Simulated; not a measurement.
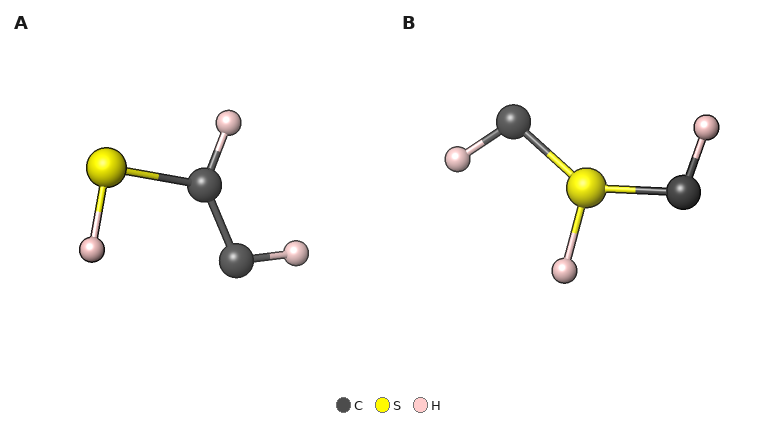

2 stationary structures of one formula. The species has charge −1 and is a spin singlet. Geometries: PBE0-D4/def2-TZVPD. Electronic energies: RHF-CCSD(T) (frozen core)/def2-TZVPPD, without zero-point energy. No frequency run is at hand to confirm each as a minimum.

### Rank them by energy, lowest first.

A is lowest (Cs); B lies 371.0 kJ/mol above it (Cs).

Give E(B) − E(A) in kJ/mol at these levels too: r2SCAN-D4/def2-TZVPPD; RHF-CCSD(T) (frozen core)/def2-TZVPPD; ωB97M-V/def2-TZVPPD; PBE-D4/def2-TZVPPD; B3LYP-D4/def2-TZVPPD; PBE0-D4/def2-TZVPPD; PBE0-D4/def2-TZVPD.

```csv
level,E(B) − E(A) (kJ/mol)
r2SCAN-D4/def2-TZVPPD,+342.3
RHF-CCSD(T) (frozen core)/def2-TZVPPD,+371.0
ωB97M-V/def2-TZVPPD,+394.8
PBE-D4/def2-TZVPPD,+335.1
B3LYP-D4/def2-TZVPPD,+372.2
PBE0-D4/def2-TZVPPD,+363.6
PBE0-D4/def2-TZVPD,+363.9
```

Cost: 14 timed runs behind this (inputs of 6 atoms) took 1.5 to 25 s of wall time each (median 3.2 s), on 2 threads of Arm Neoverse V1. The hosts were shared, and the program was a development build.
